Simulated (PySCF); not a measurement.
**Si4N3H12Br: geometry relaxation (part 1 of 2)**

The run: geometry relaxation of Si4N3H12Br, SMILES [SiH3]N[Si](Br)(N[SiH3])N[SiH3]. Method and program: PBE0-D3(BJ)/def2-SVP geometry optimisation, gas phase (PySCF 2.14.0).

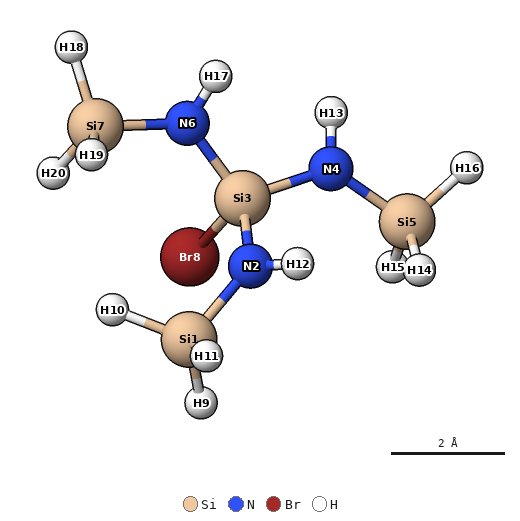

**Figure 1.** The input geometry (ball-and-stick view, seen at an oblique angle; atoms are numbered from 1 in the order of the input).

### Input
```
{"job": {"xc": "PBE0", "basis": "def2-SVP", "d3": "d3bj", "grid": 2, "kind": "geom", "shake": 0.01}, "charge": 0, "multiplicity": 1}
Si     1.691377     0.874292     1.857186
N      0.880327     0.797859     0.306058
Si    -0.221562    -0.389593    -0.286394
N     -0.134434    -0.387655    -1.999313
Si     1.254312    -0.477408    -2.988766
N     -1.844954    -0.231809     0.214807
Si    -2.407152    -0.092746     1.847034
Br     0.531047    -2.302992     0.532190
H      2.876064     0.075219     1.867029
H      0.720253     0.427636     2.872472
H      1.983674     2.315891     2.017717
H      1.097986     1.539078    -0.337085
H     -1.046246    -0.688553    -2.442599
H      2.063455     0.684394    -2.600697
H      1.991429    -1.723257    -2.747950
H      0.742433    -0.361872    -4.335122
H     -2.461857     0.125122    -0.491832
H     -3.876664    -0.211479     1.717817
H     -2.048345     1.203112     2.416958
H     -1.837005    -1.170524     2.613611
```

The first line tells a small driver script what to run in PySCF; the rest is the geometry in Å.

Machine: 1 CPU thread, shared host.

Launch command:
```bash
OMP_NUM_THREADS=1 python <driver script> task.json out
```

### What the program printed
```
step   0  E = -3902.01846858  max force = 0.055462
step   1  E = -3902.03107503  max force = 0.012106
step   2  E = -3902.03184012  max force = 0.003653
step   3  E = -3902.03219884  max force = 0.003525
step   4  E = -3902.03306757  max force = 0.004494
step   5  E = -3902.03339968  max force = 0.003999
step   6  E = -3902.03369557  max force = 0.002546
step   7  E = -3902.03395091  max force = 0.002312
step   8  E = -3902.03416716  max force = 0.003477
step   9  E = -3902.03448841  max force = 0.003344
step  10  E = -3902.03466559  max force = 0.001604
step  11  E = -3902.03476205  max force = 0.001003
step  12  E = -3902.03479540  max force = 0.000956
step  13  E = -3902.03484605  max force = 0.000798
step  14  E = -3902.03488814  max force = 0.000874
step  15  E = -3902.03496180  max force = 0.001341
step  16  E = -3902.03508221  max force = 0.001211
step  17  E = -3902.03514632  max force = 0.001049
step  18  E = -3902.03519967  max force = 0.001261
step  19  E = -3902.03527371  max force = 0.001683
step  20  E = -3902.03540227  max force = 0.001941
step  21  E = -3902.03538011  max force = 0.001858
step  22  E = -3902.03552214  max force = 0.001113
step  23  E = -3902.03556291  max force = 0.000600
step  24  E = -3902.03558827  max force = 0.000505
step  25  E = -3902.03561190  max force = 0.000691
step  26  E = -3902.03562317  max force = 0.000649
step  27  E = -3902.03564424  max force = 0.000713
step  28  E = -3902.03566166  max force = 0.000670
step  29  E = -3902.03569537  max force = 0.001528
step  30  E = -3902.03575073  max force = 0.002080
step  31  E = -3902.03584748  max force = 0.002023
step  32  E = -3902.03596988  max force = 0.001617
step  33  E = -3902.03608630  max force = 0.001794
step  34  E = -3902.03628356  max force = 0.002447
step  35  E = -3902.03636981  max force = 0.002131
step  36  E = -3902.03631609  max force = 0.001787
step  37  E = -3902.03649350  max force = 0.001110
step  38  E = -3902.03651366  max force = 0.000455
step  39  E = -3902.03653407  max force = 0.000591
step  40  E = -3902.03654420  max force = 0.000545
step  41  E = -3902.03654812  max force = 0.000303
optimisation converged
```

### Trajectory as extended XYZ (Å, eV, eV/Å), 24 of the 42 frames kept, from step=0 to step=41
```
20
Properties=species:S:1:pos:R:3:forces:R:3 step=0 energy=-106179.33081
Si    1.6914    0.8743    1.8572   -1.2387   0.6299  -0.8052
N     0.8803    0.7979    0.3061   -0.1037  -0.5382   0.2663
Si   -0.2216   -0.3896   -0.2864    0.5599   0.4897  -0.2159
N    -0.1344   -0.3877   -1.9993   -2.8520  -0.4019  -0.0125
Si    1.2543   -0.4774   -2.9888    0.2850   0.1418   0.4264
N    -1.8450   -0.2318    0.2148    0.2976  -0.2261  -0.1249
Si   -2.4072   -0.0927    1.8470   -0.5888   0.1707  -0.7543
Br    0.5311   -2.3030    0.5322    0.1807  -0.5283   0.3719
H     2.8761    0.0752    1.8670    1.1444  -0.6658   0.2368
H     0.7202    0.4276    2.8725   -0.0639  -0.1414   0.4017
H     1.9837    2.3159    2.0177    0.2405   0.2167   0.2548
H     1.0980    1.5391   -0.3371    0.0267   0.4095  -0.3408
H    -1.0462   -0.6885   -2.4426    1.4614   0.3803   0.5671
H     2.0635    0.6844   -2.6007    0.5584   0.3111  -0.1105
H     1.9914   -1.7233   -2.7479    0.4236  -0.3990  -0.1525
H     0.7424   -0.3619   -4.3351   -0.0460   0.0001  -1.0157
H    -2.4619    0.1251   -0.4918   -0.4143   0.2444  -0.3654
H    -3.8767   -0.2115    1.7178   -0.3115   0.0192   0.2562
H    -2.0484    1.2031    2.4170    0.0809   0.5684   0.4578
H    -1.8370   -1.1705    2.6136    0.3599  -0.6812   0.6589
20
Properties=species:S:1:pos:R:3:forces:R:3 step=2 energy=-106179.69466
Si    1.7841    0.8295    1.7966    0.0417  -0.0165   0.0356
N     0.9232    0.7617    0.2766    0.0291  -0.0248  -0.0827
Si   -0.2293   -0.3975   -0.2620   -0.0046  -0.0293   0.0401
N    -0.1879   -0.4366   -1.9819   -0.1878  -0.0716  -0.0605
Si    1.2413   -0.4361   -2.9925    0.0501   0.0058  -0.0388
N    -1.8706   -0.1801    0.2203   -0.0442   0.0338  -0.0183
Si   -2.5409   -0.0570    1.8323    0.0202  -0.0238   0.0204
Br    0.4645   -2.3084    0.7020   -0.0304   0.0173   0.0208
H     3.0362    0.0157    1.8145    0.0034  -0.0115  -0.0123
H     0.8986    0.3568    2.9016   -0.0008   0.0123  -0.0006
H     2.1531    2.2593    2.0276   -0.0067   0.0039  -0.0047
H     1.0795    1.5394   -0.3601   -0.0474   0.0336   0.0356
H    -1.0220   -0.8257   -2.4245    0.1718   0.0323   0.0824
H     2.0747    0.7630   -2.6828   -0.0069   0.0084  -0.0007
H     2.0936   -1.6521   -2.8200   -0.0026   0.0077   0.0096
H     0.7818   -0.3721   -4.4117   -0.0086   0.0042   0.0044
H    -2.4657    0.2098   -0.5070    0.0316   0.0335  -0.0113
H    -4.0254   -0.1726    1.7167   -0.0047  -0.0119  -0.0062
H    -2.2336    1.2486    2.4995   -0.0036  -0.0016  -0.0090
H    -1.9914   -1.1520    2.6792    0.0004  -0.0019  -0.0039
20
Properties=species:S:1:pos:R:3:forces:R:3 step=4 energy=-106179.72807
Si    1.9916    0.7670    1.6678    0.0013  -0.0633  -0.1461
N     0.9299    0.7498    0.2721    0.0096  -0.0087   0.0643
Si   -0.2745   -0.3883   -0.1924    0.0017  -0.0583  -0.0328
N    -0.1949   -0.5220   -1.9050   -0.0261  -0.1394  -0.1019
Si    1.2599   -0.3564   -2.8763   -0.2311   0.0857   0.1084
N    -1.9238   -0.1055    0.2224    0.1283   0.0510  -0.0395
Si   -2.7174   -0.0794    1.7802   -0.0360  -0.0901  -0.0722
Br    0.3180   -2.2508    0.9065    0.0343  -0.0626   0.0372
H     3.2275   -0.0559    1.4576   -0.0768   0.0632   0.0641
H     1.2714    0.2765    2.8759    0.0172  -0.0043   0.0357
H     2.3822    2.1942    1.8695    0.0590   0.0096   0.0121
H     0.9879    1.5715   -0.3240   -0.0224   0.0615   0.0184
H    -0.9456   -1.0612   -2.3359    0.0875   0.0782   0.0272
H     1.8361    1.0024   -2.6577    0.0506   0.0061  -0.0512
H     2.3048   -1.3730   -2.5606    0.0397  -0.0245  -0.0114
H     0.8333   -0.4955   -4.3007    0.0535  -0.0225  -0.0040
H    -2.4293    0.3609   -0.5267   -0.0521   0.0408   0.0000
H    -4.1853   -0.1684    1.5182   -0.0183   0.0179   0.0511
H    -2.4508    1.1750    2.5499   -0.0081   0.0131   0.0367
H    -2.2572   -1.2473    2.5837   -0.0120   0.0465   0.0040
20
Properties=species:S:1:pos:R:3:forces:R:3 step=5 energy=-106179.73710
Si    2.1019    0.7379    1.6095   -0.0445  -0.0450  -0.1398
N     0.9423    0.7355    0.2918   -0.0087   0.0551   0.0708
Si   -0.2836   -0.3931   -0.1449    0.0492  -0.1013  -0.0208
N    -0.1855   -0.5730   -1.8528    0.0668  -0.1260  -0.0767
Si    1.2500   -0.3094   -2.8321   -0.2056   0.0310   0.1384
N    -1.9349   -0.0691    0.2295    0.1290   0.0812  -0.0215
Si   -2.8208   -0.0935    1.7374   -0.0143  -0.0594  -0.0622
Br    0.2608   -2.2322    1.0173    0.0271  -0.0269   0.0055
H     3.3115   -0.0902    1.3041   -0.0478   0.0334   0.0585
H     1.4796    0.2541    2.8728    0.0073  -0.0109   0.0302
H     2.5189    2.1621    1.7827    0.0490   0.0006  -0.0045
H     0.9499    1.5831   -0.2710   -0.0184   0.0519   0.0149
H    -0.8854   -1.1846   -2.2675   -0.0110   0.0732  -0.0257
H     1.6847    1.1130   -2.7094    0.0352   0.0144  -0.0301
H     2.3957   -1.1888   -2.4564    0.0332  -0.0113  -0.0115
H     0.8518   -0.5800   -4.2458    0.0399  -0.0189  -0.0010
H    -2.3859    0.4435   -0.5255   -0.0633   0.0056   0.0089
H    -4.2732   -0.1485    1.3912   -0.0120   0.0174   0.0327
H    -2.5855    1.1248    2.5734   -0.0070   0.0080   0.0273
H    -2.4285   -1.2985    2.5198   -0.0042   0.0281   0.0066
20
Properties=species:S:1:pos:R:3:forces:R:3 step=7 energy=-106179.75210
Si    2.1214    0.7156    1.5555    0.0215   0.0180   0.0564
N     0.9181    0.7455    0.2828    0.0057   0.0169  -0.0283
Si   -0.2957   -0.4039   -0.1437   -0.0035  -0.0053  -0.0364
N    -0.1907   -0.6110   -1.8494    0.0638  -0.0060   0.1161
Si    1.2490   -0.2832   -2.7883    0.1189  -0.0021  -0.0519
N    -1.9374   -0.0427    0.2343   -0.0326   0.0241   0.0095
Si   -2.8441   -0.1015    1.7302    0.0123   0.0281   0.0384
Br    0.2588   -2.2291    1.0365   -0.0094   0.0367  -0.0210
H     3.2832   -0.1636    1.2411    0.0224  -0.0544  -0.0240
H     1.5386    0.2772    2.8570   -0.0105   0.0234  -0.0055
H     2.6223    2.1185    1.6896   -0.0194  -0.0057  -0.0201
H     0.8854    1.6201   -0.2379   -0.0381  -0.0084   0.0324
H    -0.8681   -1.2335   -2.2781   -0.0840   0.0071  -0.0466
H     1.5994    1.1693   -2.7478   -0.0282  -0.0058   0.0090
H     2.4465   -1.0582   -2.3383   -0.0238   0.0179   0.0184
H     0.9455   -0.6582   -4.2017   -0.0256  -0.0102   0.0027
H    -2.3873    0.4926   -0.5067    0.0036  -0.0390  -0.0015
H    -4.2989   -0.1168    1.3880    0.0124  -0.0035  -0.0273
H    -2.6031    1.0848    2.6136    0.0084  -0.0071  -0.0189
H    -2.4791   -1.3283    2.4875    0.0060  -0.0246  -0.0012
20
Properties=species:S:1:pos:R:3:forces:R:3 step=9 energy=-106179.76673
Si    2.1924    0.6713    1.4461    0.0875   0.0138   0.0592
N     0.8778    0.7732    0.2938    0.0128  -0.0486  -0.0477
Si   -0.3231   -0.3969   -0.1213   -0.0165   0.0945  -0.0007
N    -0.1763   -0.6513   -1.8131   -0.0681   0.0100   0.0603
Si    1.2710   -0.2306   -2.6978    0.1719  -0.0140  -0.1050
N    -1.9594   -0.0098    0.2465   -0.0820  -0.0462   0.0058
Si   -2.9077   -0.1308    1.7125    0.0300   0.0409   0.0579
Br    0.2420   -2.1862    1.0969   -0.0177  -0.0291   0.0379
H     3.2010   -0.3660    1.0837   -0.0162  -0.0207  -0.0343
H     1.7195    0.3917    2.8353   -0.0064   0.0295  -0.0128
H     2.8559    2.0106    1.4140   -0.0155   0.0073   0.0148
H     0.7592    1.6924   -0.1268   -0.0297  -0.0063   0.0267
H    -0.8430   -1.2606   -2.2781   -0.0045   0.0260   0.0092
H     1.4454    1.2500   -2.8169   -0.0255  -0.0045   0.0098
H     2.5142   -0.7926   -2.0881   -0.0255   0.0068   0.0102
H     1.1164   -0.7987   -4.0713   -0.0240   0.0090  -0.0026
H    -2.4129    0.5217   -0.4938    0.0201  -0.0322  -0.0448
H    -4.3504   -0.1243    1.3227    0.0077  -0.0097  -0.0216
H    -2.6905    1.0185    2.6488    0.0083  -0.0072  -0.0141
H    -2.5678   -1.3882    2.4312   -0.0069  -0.0192  -0.0083
20
Properties=species:S:1:pos:R:3:forces:R:3 step=11 energy=-106179.77417
Si    2.2300    0.6728    1.4301   -0.0101  -0.0265  -0.0238
N     0.8690    0.7817    0.3296    0.0067  -0.0101   0.0059
Si   -0.3249   -0.3889   -0.1019    0.0339   0.0202   0.0248
N    -0.1635   -0.6330   -1.7928   -0.0190   0.0032  -0.0497
Si    1.2881   -0.2285   -2.6893   -0.0516  -0.0002   0.0199
N    -1.9718   -0.0262    0.2431   -0.0083  -0.0079  -0.0120
Si   -2.9326   -0.1405    1.7018    0.0143   0.0076  -0.0170
Br    0.2316   -2.1799    1.1249    0.0006  -0.0105   0.0125
H     3.1832   -0.4022    1.0265   -0.0063   0.0178   0.0089
H     1.8130    0.4355    2.8441    0.0046   0.0000   0.0053
H     2.9156    1.9984    1.3487    0.0063   0.0010   0.0030
H     0.7083    1.7142   -0.0447   -0.0104   0.0121   0.0071
H    -0.8558   -1.2017   -2.2721    0.0213  -0.0019   0.0177
H     1.4572    1.2505   -2.8258    0.0119   0.0024  -0.0046
H     2.5223   -0.7854   -2.0623    0.0106  -0.0050  -0.0009
H     1.1182   -0.8147   -4.0533    0.0089   0.0053   0.0000
H    -2.4288    0.4649   -0.5222   -0.0067  -0.0138  -0.0172
H    -4.3666   -0.1568    1.2819   -0.0039   0.0040   0.0102
H    -2.7359    1.0231    2.6225    0.0014  -0.0007   0.0097
H    -2.5926   -1.3899    2.4357   -0.0043   0.0030   0.0001
20
Properties=species:S:1:pos:R:3:forces:R:3 step=12 energy=-106179.77508
Si    2.2300    0.6684    1.4298   -0.0118  -0.0089  -0.0171
N     0.8649    0.7834    0.3347   -0.0001  -0.0025   0.0123
Si   -0.3245   -0.3899   -0.1003    0.0183   0.0051   0.0040
N    -0.1618   -0.6329   -1.7918    0.0077   0.0119  -0.0320
Si    1.2888   -0.2263   -2.6895   -0.0491   0.0025   0.0280
N    -1.9748   -0.0342    0.2365    0.0042   0.0003  -0.0038
Si   -2.9309   -0.1348    1.6993    0.0022   0.0101  -0.0156
Br    0.2336   -2.1782    1.1320   -0.0005  -0.0032  -0.0037
H     3.1812   -0.4029    1.0143    0.0014   0.0101   0.0080
H     1.8198    0.4230    2.8444    0.0024  -0.0031   0.0035
H     2.9145    1.9951    1.3558    0.0061   0.0005  -0.0023
H     0.6965    1.7186   -0.0296   -0.0039   0.0047   0.0088
H    -0.8538   -1.2015   -2.2705    0.0083  -0.0171   0.0049
H     1.4578    1.2528   -2.8255    0.0090   0.0020  -0.0017
H     2.5234   -0.7828   -2.0626    0.0081  -0.0040  -0.0038
H     1.1194   -0.8104   -4.0543    0.0068   0.0005  -0.0001
H    -2.4338    0.4424   -0.5369   -0.0076  -0.0150  -0.0049
H    -4.3665   -0.1574    1.2854   -0.0021   0.0057   0.0071
H    -2.7322    1.0377    2.6083    0.0021  -0.0013   0.0074
H    -2.5879   -1.3765    2.4447   -0.0013   0.0017   0.0009
20
Properties=species:S:1:pos:R:3:forces:R:3 step=14 energy=-106179.77760
Si    2.2242    0.6451    1.4205    0.0090   0.0411   0.0226
N     0.8347    0.7737    0.3585   -0.0166   0.0160   0.0137
Si   -0.3275   -0.4150   -0.1016   -0.0372  -0.0175  -0.0333
N    -0.1523   -0.6482   -1.7947    0.0175   0.0172   0.0449
Si    1.2916   -0.2017   -2.6805    0.0363   0.0126  -0.0050
N    -1.9873   -0.0804    0.2124    0.0249   0.0238   0.0115
Si   -2.9198   -0.0955    1.6931   -0.0113   0.0149   0.0162
Br    0.2459   -2.2006    1.1321   -0.0116   0.0050  -0.0355
H     3.1803   -0.3971    0.9523    0.0125  -0.0197  -0.0073
H     1.8527    0.3541    2.8375   -0.0046  -0.0040  -0.0063
H     2.8913    1.9824    1.3732   -0.0035  -0.0029  -0.0090
H     0.6253    1.7205    0.0482    0.0087  -0.0145   0.0062
H    -0.8259   -1.2353   -2.2759   -0.0047  -0.0403  -0.0198
H     1.4347    1.2810   -2.8097   -0.0110  -0.0039   0.0105
H     2.5360   -0.7349   -2.0500   -0.0073   0.0010  -0.0052
H     1.1502   -0.7795   -4.0509   -0.0090  -0.0080   0.0001
H    -2.4588    0.3300   -0.5907   -0.0076  -0.0118   0.0122
H    -4.3643   -0.1193    1.3122    0.0059   0.0024  -0.0116
H    -2.6885    1.1160    2.5424    0.0038  -0.0037  -0.0060
H    -2.5786   -1.3017    2.4958    0.0057  -0.0077   0.0011
20
Properties=species:S:1:pos:R:3:forces:R:3 step=16 energy=-106179.78289
Si    2.2103    0.6038    1.3975    0.0276   0.0071   0.0103
N     0.7706    0.7314    0.4049   -0.0039   0.0064   0.0047
Si   -0.3426   -0.4821   -0.1086   -0.0122   0.0094  -0.0296
N    -0.1189   -0.7075   -1.7971   -0.0398  -0.0262   0.0386
Si    1.2949   -0.1346   -2.6556    0.0623   0.0119  -0.0384
N    -2.0054   -0.1502    0.1838    0.0089   0.0460   0.0065
Si   -2.8923   -0.0141    1.6858    0.0037  -0.0056   0.0181
Br    0.2362   -2.2859    1.0933   -0.0039  -0.0132  -0.0033
H     3.1698   -0.3942    0.8446   -0.0077  -0.0124  -0.0059
H     1.9128    0.2444    2.8161   -0.0031   0.0070   0.0006
H     2.8412    1.9589    1.3698   -0.0068  -0.0010   0.0052
H     0.4897    1.6863    0.1925   -0.0088  -0.0104  -0.0070
H    -0.7139   -1.3707   -2.2852    0.0196  -0.0040   0.0021
H     1.3065    1.3545   -2.7836   -0.0077  -0.0004   0.0094
H     2.5745   -0.5554   -2.0104   -0.0082   0.0004   0.0013
H     1.2293   -0.7271   -4.0260   -0.0129   0.0049   0.0011
H    -2.4998    0.1622   -0.6481   -0.0059  -0.0122   0.0007
H    -4.3463    0.0012    1.3455    0.0007  -0.0073  -0.0058
H    -2.5780    1.2434    2.4355    0.0009   0.0011  -0.0080
H    -2.5749   -1.1706    2.5697   -0.0027  -0.0017  -0.0004
20
Properties=species:S:1:pos:R:3:forces:R:3 step=18 energy=-106179.78608
Si    2.1866    0.5557    1.3989   -0.0085  -0.0242  -0.0158
N     0.7107    0.6715    0.4577    0.0205  -0.0097  -0.0013
Si   -0.3465   -0.5649   -0.1137    0.0097  -0.0028   0.0037
N    -0.0640   -0.7899   -1.7928    0.0206  -0.0198  -0.0336
Si    1.2793   -0.0526   -2.6447   -0.0411   0.0014   0.0075
N    -2.0102   -0.2247    0.1570    0.0039   0.0649   0.0017
Si   -2.8454    0.0907    1.6615    0.0079  -0.0270  -0.0133
Br    0.2256   -2.3933    1.0570    0.0012  -0.0094   0.0131
H     3.1374   -0.4149    0.7837   -0.0116   0.0081   0.0055
H     1.9423    0.1523    2.8159    0.0033   0.0082   0.0064
H     2.7887    1.9233    1.3881    0.0044   0.0010   0.0036
H     0.3596    1.6180    0.3310   -0.0125   0.0058  -0.0008
H    -0.5437   -1.5433   -2.2773    0.0050   0.0063   0.0178
H     1.1173    1.4296   -2.7410    0.0103   0.0036   0.0008
H     2.6033   -0.3378   -2.0167    0.0061  -0.0054   0.0013
H     1.2645   -0.6292   -4.0231    0.0003   0.0102  -0.0024
H    -2.5360   -0.0445   -0.6936   -0.0058  -0.0188  -0.0067
H    -4.3066    0.1235    1.3573   -0.0047  -0.0046   0.0107
H    -2.4590    1.4044    2.2669   -0.0068   0.0053   0.0005
H    -2.5400   -0.9804    2.6525   -0.0022   0.0069   0.0014
20
Properties=species:S:1:pos:R:3:forces:R:3 step=20 energy=-106179.79160
Si    2.1719    0.4850    1.4189   -0.0428  -0.0043  -0.0136
N     0.6581    0.5869    0.5380    0.0093  -0.0125   0.0111
Si   -0.3260   -0.6743   -0.1013    0.0175  -0.0342   0.0492
N     0.0539   -0.9198   -1.7578    0.0610   0.0465  -0.0780
Si    1.2081    0.0690   -2.6350   -0.0998  -0.0374   0.0473
N    -1.9881   -0.2940    0.1194    0.0013   0.0510  -0.0297
Si   -2.7879    0.2343    1.5815   -0.0085  -0.0339  -0.0151
Br    0.1972   -2.5339    1.0516   -0.0030   0.0136  -0.0056
H     3.0687   -0.5103    0.7664    0.0083   0.0125   0.0022
H     1.9873    0.1021    2.8514    0.0044  -0.0025   0.0013
H     2.7865    1.8459    1.3732    0.0168  -0.0031  -0.0091
H     0.2215    1.5055    0.5150    0.0078   0.0149   0.0104
H    -0.2247   -1.7850   -2.2105   -0.0177  -0.0176   0.0259
H     0.7729    1.4975   -2.6660    0.0117   0.0049   0.0031
H     2.5910    0.0153   -2.0743    0.0150  -0.0077  -0.0019
H     1.2294   -0.4642   -4.0303    0.0176   0.0104  -0.0068
H    -2.5543   -0.3367   -0.7227   -0.0019  -0.0194  -0.0029
H    -4.2573    0.2114    1.3200   -0.0003   0.0048   0.0084
H    -2.3923    1.6264    1.9655   -0.0081   0.0070   0.0042
H    -2.4520   -0.6676    2.7212    0.0115   0.0070  -0.0001
```

The PBE0-D3(BJ)/def2-SVP geometry optimisation behind this (20 atoms in its input) took 17 min of wall time on one thread of Intel Xeon 6975P-C, with a peak memory of 1.4 GiB. The machine was shared, so the time is rough.
